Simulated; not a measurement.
# The potential step between two gates: 2H-WS2 bilayer, 2H (AA')

Two oppositely charged gates put a neutral stack in a displacement field D. The voltage between them is D/ε₀ times an electrical distance, shorter than the real one because the stack screens.

Set-up. Plane waves with PAW datasets (the program's set soft_2), PBE-D3(BJ); isolated slab, charged sheets 6 Å from the outer atoms behind model barriers, atoms held. Voltages count from the uncharged case.

```tsv
run	D/ε₀ (V/nm)	step in an electron's potential, upper less lower gate (eV)
run 1	0.000	0.000
run 2	0.543	0.596
run 3	1.086	1.191
run 4	2.171	2.382
run 5	4.343	?
```

**Question.** What value belongs in the row marked “?”, and how far can the other rows tell?

A least-squares line through the 4 rows shown has slope 1.0971 and intercept 0.0000; no row lies more than 0.001 eV off it. The size of the slope, 1.097 nm, is the electrical distance; the sheets are 2.123 nm apart, and screening reaches beyond the outer atoms. At 4.343 it gives 1.0971 × 4.343 + 0.0000 = 4.765 eV, beyond the rows fitted. Rounding and scatter of the rows alone allow about ±0.003 eV there.

The run itself gives 4.761 eV: a miss of −0.004 eV, or 0.1 % of the value. Screening stays linear to within 1 % over this range.

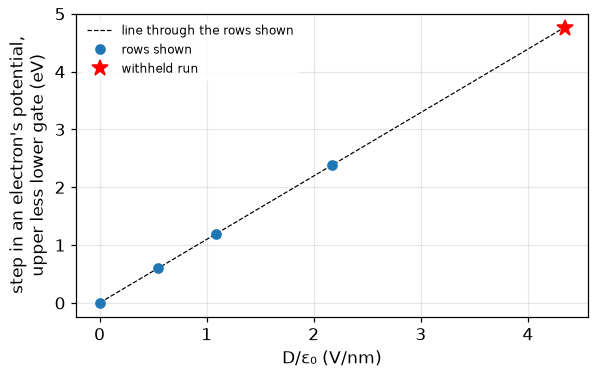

The fit and the withheld run.

Caveats: The gates are model sheets, not atoms. Spin-orbit coupling is left out, which changes the bands of elements this heavy.

Wall times in the study that this comes from, which may hold more runs than are used here (PBE-D3(BJ), WS2, 6 atoms, cutoff 420 eV), all on 4 threads of Arm Neoverse V2, shared host:

| run | k-mesh | runs | wall time |
| --- | --- | --- | --- |
| cell relaxation | 12×12×1 | 1 | 36 s |
| SCF, bands and DOS | 30×30×1 | 3 | 76 to 79 s each |
| SCF and bands | 30×30×1 | 2 | 70 to 72 s each |

[Logs are printed without paths, hosts, clocks, repeated set-up lines and the standing remarks that a program may print on its own settings, such as how far it seeks lower states.]
